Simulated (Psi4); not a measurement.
## Single-point calculation, with input and output: C$_{4}$H$_{12}$Si

System: C$_{4}$H$_{12}$Si.
Method: B3LYP/def2-SVP, RKS, dispersion D3(BJ) (Psi4 1.11).

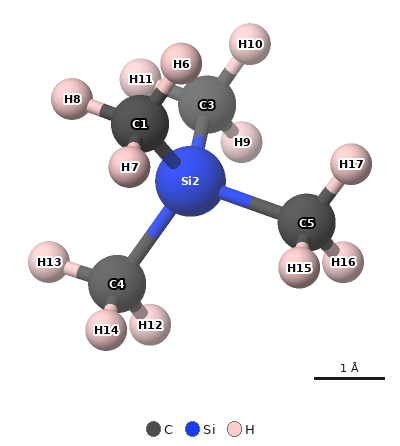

The structure as given in the input (ball-and-stick view, seen at a tilt; atoms are numbered from 1 in the order of the input). Bond lengths as drawn: C–H 1.09 Å and C–Si 1.59 to 1.88 Å.

Key numbers

| quantity | value |
| --- | --- |
| outcome | converged |
| total energy | −448.979712 hartree |
| dispersion energy | −0.024650 hartree |
| basis functions | 134 |
| HOMO | −7.80 eV |
| LUMO | 1.15 eV |
| dipole moment | 0.69 D |
| hardware | 1 thread of AMD EPYC (Zen 5), 32 GiB of memory available, shared host |
| wall time | 13 s |
| peak memory | 0.9 GiB |

Input file (calc.py)
```python
import psi4
from rdkit import Chem

psi4.set_memory(1600000000)
psi4.set_num_threads(1)
psi4.set_output_file('c4h12si.out', False)

rd = Chem.SDMolSupplier('c4h12si.sdf', removeHs=False, sanitize=False)[0]
xyz = rd.GetConformer().GetPositions()
atoms = '\n'.join(f'{a.GetSymbol()} {x:.4f} {y:.4f} {z:.4f}' for a, (x, y, z) in zip(rd.GetAtoms(), xyz))
molecule = psi4.geometry('0 1\n' + atoms + '\nsymmetry c1')

psi4.set_options(dict(basis='def2-SVP', reference='rks'))

E = psi4.energy('b3lyp-d3bj', molecule=molecule)
print('E =', round(E, 9))
for k, v in sorted(psi4.core.scalar_variables().items()):
    print(f'{k:45s} {v:18.10f}')
```

File c4h12si.sdf
```

     RDKit          3D

 17 16  0  0  0  0  0  0  0  0999 V2000
   -0.3139    0.7299   -1.3823 C   0  0  0  0  0  0  0  0  0  0  0  0
   -0.0000    0.0000    0.0001 Si  0  0  0  0  0  4  0  0  0  0  0  0
    1.6218    0.6406    0.6913 C   0  0  0  0  0  0  0  0  0  0  0  0
    0.1288   -1.8496   -0.2848 C   0  0  0  0  0  0  0  0  0  0  0  0
   -1.3814    0.3503    1.2199 C   0  0  0  0  0  0  0  0  0  0  0  0
   -0.3941    1.8121   -1.2483 H   0  0  0  0  0  0  0  0  0  0  0  0
   -1.2562    0.3768   -1.8102 H   0  0  0  0  0  0  0  0  0  0  0  0
    0.4754    0.5429   -2.1156 H   0  0  0  0  0  0  0  0  0  0  0  0
    1.8657    0.1553    1.6404 H   0  0  0  0  0  0  0  0  0  0  0  0
    1.5765    1.7183    0.8706 H   0  0  0  0  0  0  0  0  0  0  0  0
    2.4476    0.4528   -0.0004 H   0  0  0  0  0  0  0  0  0  0  0  0
    0.3433   -2.3787    0.6477 H   0  0  0  0  0  0  0  0  0  0  0  0
    0.9282   -2.0853   -0.9928 H   0  0  0  0  0  0  0  0  0  0  0  0
   -0.8036   -2.2527   -0.6894 H   0  0  0  0  0  0  0  0  0  0  0  0
   -2.3418   -0.0129    0.8438 H   0  0  0  0  0  0  0  0  0  0  0  0
   -1.1937   -0.1383    2.1800 H   0  0  0  0  0  0  0  0  0  0  0  0
   -1.4810    1.4231    1.4062 H   0  0  0  0  0  0  0  0  0  0  0  0
  2  1  1  0
  3  2  1  0
  4  2  1  0
  5  2  1  0
  6  1  1  0
  7  1  1  0
  8  1  1  0
  9  3  1  0
 10  3  1  0
 11  3  1  0
 12  4  1  0
 13  4  1  0
 14  4  1  0
 15  5  1  0
 16  5  1  0
 17  5  1  0
M  END
$$$$
```

Command:
```bash
python calc.py
```

Output
```
Psi4 1.11 release

   => Loading Basis Set <=

    Name: DEF2-SVP
    Role: ORBITAL
    Keyword: BASIS

   => B3LYP-D3(BJ): Empirical Dispersion <=

        s6 =       1.000000
        s8 =       1.988900
        a1 =       0.398100
        a2 =       4.421100

         ---------------------------------------------------------
                                   SCF
                              RKS Reference
                        1 Threads,   1525 MiB Core
         ---------------------------------------------------------

  ==> Geometry <==

    Molecular point group: c1
    Full point group: C1

    Geometry (in Angstrom), charge = 0, multiplicity = 1:

       Center              X                  Y                   Z               Mass
    ------------   -----------------  -----------------  -----------------  -----------------
         C           -0.323337873265     0.751873509562    -1.423967890998    12.000000000000
         SI          -0.009437873265     0.021973509562    -0.041567890998    27.976926534650
         C            1.612362126735     0.662573509562     0.649632109002    12.000000000000
         C            0.119362126735    -1.827626490438    -0.326467890998    12.000000000000
         C           -1.390837873265     0.372273509562     1.178232109002    12.000000000000
         H           -0.403537873265     1.834073509562    -1.289967890998     1.007825032230
         H           -1.265637873265     0.398773509562    -1.851867890998     1.007825032230
         H            0.465962126735     0.564873509562    -2.157267890998     1.007825032230
         H            1.856262126735     0.177273509562     1.598732109002     1.007825032230
         H            1.567062126735     1.740273509562     0.828932109002     1.007825032230
         H            2.438162126735     0.474773509562    -0.042067890998     1.007825032230
         H            0.333862126735    -2.356726490438     0.606032109002     1.007825032230
         H            0.918762126735    -2.063326490438    -1.034467890998     1.007825032230
         H           -0.813037873265    -2.230726490438    -0.731067890998     1.007825032230
         H           -2.351237873265     0.009073509562     0.802132109002     1.007825032230
         H           -1.203137873265    -0.116326490438     2.138332109002     1.007825032230
         H           -1.490437873265     1.445073509562     1.364532109002     1.007825032230

  Running in c1 symmetry.

  Rotational constants: A =      0.11468  B =      0.11467  C =      0.10370 [cm^-1]
  Rotational constants: A =   3437.95831  B =   3437.62159  C =   3108.95975 [MHz]
  Nuclear repulsion =  254.376285791511577

  Charge       = 0
  Multiplicity = 1
  Electrons    = 50
  Nalpha       = 25
  Nbeta        = 25

  ==> Algorithm <==

  SCF Algorithm Type is DF.
  DIIS enabled.
  MOM disabled.
  Fractional occupation disabled.
  Guess Type is SAD.
  Energy threshold   = 1.00e-06
  Density threshold  = 1.00e-06
  Integral threshold = 1.00e-12

  ==> Primary Basis <==

  Basis Set: DEF2-SVP
    Blend: DEF2-SVP
    Number of shells: 68
    Number of basis functions: 134
    Number of Cartesian functions: 139
    Spherical Harmonics?: true
    Max angular momentum: 2

  ==> DFT Potential <==

   => LibXC <=

    Version 7.1.2

   => Composite Functional: B3LYP-D3BJ2B <=

    B3LYP-d3bj2b Hyb-GGA Exchange-Correlation Functional

    Deriv               =              1
    GGA                 =           TRUE
    Meta                =          FALSE

    Exchange Hybrid     =           TRUE
    MP2 Hybrid          =          FALSE

   => Exchange Functionals <=

    0.0800   Slater exchange
    0.7200         Becke 88

   => Exact (HF) Exchange <=

    0.2000               HF

   => Correlation Functionals <=

    0.1900   Vosko, Wilk & Nusair (VWN5_RPA)
    0.8100   Lee, Yang & Parr

   => LibXC Density Thresholds  <==

    XC_HYB_GGA_XC_B3LYP:  1.00E-15

   => Molecular Quadrature <=

    Radial Scheme          =       TREUTLER
    Pruning Scheme         =           NONE
    Nuclear Scheme         =       TREUTLER

    Blocking Scheme        =         OCTREE
    BS radius alpha        =              1
    Pruning alpha          =              1
    Radial Points          =             75
    Spherical Points       =            302
    Total Points           =         361081
    Total Blocks           =           2682
    Max Points             =            256
    Max Functions          =            133
    Weights Tolerance      =       1.00E-15

   => Loading Basis Set <=

    Name: (DEF2-SVP AUX)
    Role: JKFIT
    Keyword: DF_BASIS_SCF

  ==> Integral Setup <==

  DFHelper Memory: AOs need 0.092 GiB; user supplied 0.092 GiB.
  SCF_SUBTYPE=INCORE selected. In-core MEM_DF algorithm will be used.
  Using in-core AOs.

  ==> MemDFJK: Density-Fitted J/K Matrices <==

    J tasked:                   Yes
    K tasked:                   Yes
    wK tasked:                   No
    Memory [MiB]:                94
    Algorithm:                 Core
    Schwarz Cutoff:           1E-12
    Mask sparsity (%):       1.0025
    Fitting Condition:        1E-10

   => Auxiliary Basis Set <=

  Basis Set: (DEF2-SVP AUX)
    Blend: DEF2-UNIVERSAL-JKFIT
    Number of shells: 210
    Number of basis functions: 644
    Number of Cartesian functions: 751
    Spherical Harmonics?: true
    Max angular momentum: 4

  Cached 50.0% of DFT collocation blocks in 0.524 [GiB].

  Minimum eigenvalue in the overlap matrix is 2.0136322206E-03.
  Reciprocal condition number of the overlap matrix is 3.1304384631E-04.
    Using symmetric orthogonalization.

  ==> Pre-Iterations <==

  SCF Guess: Superposition of Atomic Densities via on-the-fly atomic UHF (no occupation information).

   -------------------------
    Irrep   Nso     Nmo
   -------------------------
     A        134     134
   -------------------------
    Total     134     134
   -------------------------

  ==> Iterations <==

                           Total Energy        Delta E     RMS |[F,P]|

   @DF-RKS iter SAD:  -448.44908473657404   -4.48449e+02   0.00000e+00
   @DF-RKS iter   1:  -448.15566749173729    2.93417e-01   9.30872e-03 ADIIS/DIIS
   @DF-RKS iter   2:  -447.78898794576793    3.66680e-01   1.04728e-02 ADIIS/DIIS
   @DF-RKS iter   3:  -448.97583875668641   -1.18685e+00   5.68995e-04 ADIIS/DIIS
   @DF-RKS iter   4:  -448.97876637630861   -2.92762e-03   3.01767e-04 ADIIS/DIIS
   @DF-RKS iter   5:  -448.97970549618208   -9.39120e-04   2.63357e-05 DIIS
   @DF-RKS iter   6:  -448.97970860654721   -3.11037e-06   1.88692e-05 DIIS
   @DF-RKS iter   7:  -448.97971186767478   -3.26113e-06   1.53597e-06 DIIS
   @DF-RKS iter   8:  -448.97971189222130   -2.45465e-08   3.43220e-07 DIIS
  Energy and wave function converged.

  ==> Post-Iterations <==

   Electrons on quadrature grid:
      Ntotal   =   50.0000243276 ; deviation = 2.433e-05

    Orbital Energies [Eh]
    ---------------------

    Doubly Occupied:

       1A    -66.058983     2A    -10.150395     3A    -10.150392
       4A    -10.150354     5A    -10.145282     6A     -5.237350
       7A     -3.599032     8A     -3.598074     9A     -3.598074
      10A     -0.736285    11A     -0.675120    12A     -0.663501
      13A     -0.663496    14A     -0.456183    15A     -0.430460
      16A     -0.430458    17A     -0.407492    18A     -0.394743
      19A     -0.394721    20A     -0.374497    21A     -0.374481
      22A     -0.373444    23A     -0.311102    24A     -0.286838
      25A     -0.286818

    Virtual:

      26A      0.042126    27A      0.097335    28A      0.097363
      29A      0.097659    30A      0.099835    31A      0.099859
      32A      0.112920    33A      0.137389    34A      0.137392
      35A      0.171195    36A      0.171621    37A      0.171672
      38A      0.176371    39A      0.181564    40A      0.181666
      41A      0.262705    42A      0.323811    43A      0.341896
      44A      0.341923    45A      0.421308    46A      0.427466
      47A      0.427480    48A      0.505369    49A      0.505420
      50A      0.506549    51A      0.587681    52A      0.587686
      53A      0.594913    54A      0.612998    55A      0.620819
      56A      0.620831    57A      0.628070    58A      0.628201
      59A      0.632539    60A      0.667556    61A      0.669847
      62A      0.669871    63A      0.691441    64A      0.698790
      65A      0.698810    66A      0.702142    67A      0.728196
      68A      0.728243    69A      0.759409    70A      0.760817
      71A      0.760853    72A      0.844150    73A      0.917485
      74A      0.917555    75A      0.982002    76A      0.982061
      77A      1.011040    78A      1.152331    79A      1.190118
      80A      1.203061    81A      1.203088    82A      1.290871
      83A      1.290886    84A      1.468252    85A      1.518068
      86A      1.518126    87A      1.530632    88A      1.547970
      89A      1.549516    90A      1.549545    91A      1.734631
      92A      1.734688    93A      1.759752    94A      1.759792
      95A      1.762937    96A      1.810358    97A      1.837655
      98A      1.850708    99A      1.850771   100A      1.943643
     101A      1.943736   102A      1.949074   103A      1.950956
     104A      1.951004   105A      1.956473   106A      1.992250
     107A      1.992306   108A      2.040849   109A      2.065524
     110A      2.065592   111A      2.250007   112A      2.292066
     113A      2.292129   114A      2.319054   115A      2.446478
     116A      2.446492   117A      2.461686   118A      2.461692
     119A      2.463864   120A      2.518752   121A      2.527092
     122A      2.527142   123A      2.696086   124A      2.715336
     125A      2.716393   126A      2.716463   127A      2.924710
     128A      2.924746   129A      2.936959   130A      2.955178
     131A      2.955246   132A      2.969900   133A      2.969990
     134A      2.970854

    Final Occupation by Irrep:
              A
    DOCC [    25 ]
    NA   [    25 ]
    NB   [    25 ]

  @DF-RKS Final Energy:  -448.97971189222130

   => Energetics <=

    Nuclear Repulsion Energy =            254.3762857915115774
    One-Electron Energy =               -1119.4303926336203858
    Two-Electron Energy =                 454.2875948972227320
    DFT Exchange-Correlation Energy =     -38.1885499590652842
    Empirical Dispersion Energy =          -0.0246499882699615
    VV10 Nonlocal Energy =                  0.0000000000000000
    Total Energy =                       -448.9797118922213031

Computation Completed

Properties will be evaluated at   0.000000,   0.000000,   0.000000 [a0]

Properties computed using the SCF density matrix

 Multipole Moments:

 ------------------------------------------------------------------------------------
     Multipole            Electronic (a.u.)      Nuclear  (a.u.)        Total (a.u.)
 ------------------------------------------------------------------------------------

 L = 1.  Multiply by 2.5417464519 to convert [e a0] to [Debye]
 Dipole X            :         -0.1029695            0.0495228           -0.0534467
 Dipole Y            :          0.2392845           -0.1147527            0.1245318
 Dipole Z            :         -0.4523276            0.2165729           -0.2357547
 Magnitude           :                                                    0.2719283

 ------------------------------------------------------------------------------------

	total time  =         12 seconds =       0.20 minutes
```

Standard output
```
E = -448.979711892
B3LYP-D3(BJ) DISPERSION CORRECTION ENERGY          -0.0246499883
CURRENT ENERGY                                   -448.9797118922
CURRENT REFERENCE ENERGY                         -448.9797118922
DD SOLVATION ENERGY                                 0.0000000000
DFT FUNCTIONAL TOTAL ENERGY                      -448.9550619040
DFT TOTAL ENERGY                                 -448.9797118922
DFT VV10 ENERGY                                     0.0000000000
DFT XC ENERGY                                     -38.1885499591
DISPERSION CORRECTION ENERGY                       -0.0246499883
GRID ELECTRONS ALPHA                               25.0000121638
GRID ELECTRONS BETA                                25.0000121638
GRID ELECTRONS TOTAL                               50.0000243276
NUCLEAR REPULSION ENERGY                          254.3762857915
ONE-ELECTRON ENERGY                             -1119.4303926336
PCM POLARIZATION ENERGY                             0.0000000000
PE ENERGY                                           0.0000000000
SCF ITERATION ENERGY                             -448.9797118922
SCF ITERATIONS                                      8.0000000000
SCF TOTAL ENERGY                                 -448.9797118922
TWO-ELECTRON ENERGY                               454.2875948972
XC GRID RADIAL POINTS                              75.0000000000
XC GRID SPHERICAL POINTS                          302.0000000000
XC GRID TOTAL POINTS                           361081.0000000000
```

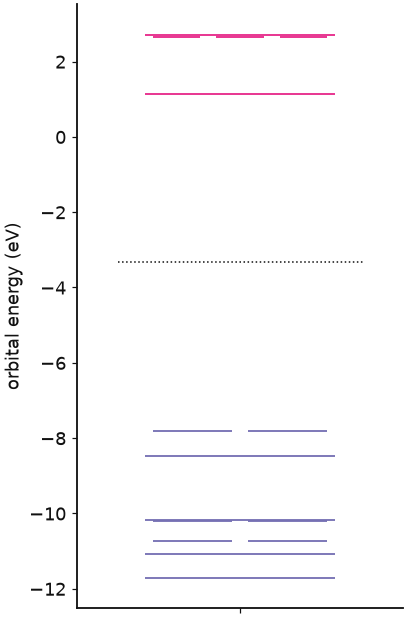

Orbital energies near the frontier; the dotted line parts filled from empty levels, and levels within 0.02 eV of each other stand side by side. Highest filled −7.80 eV, lowest empty 1.15 eV, 8.95 eV apart.
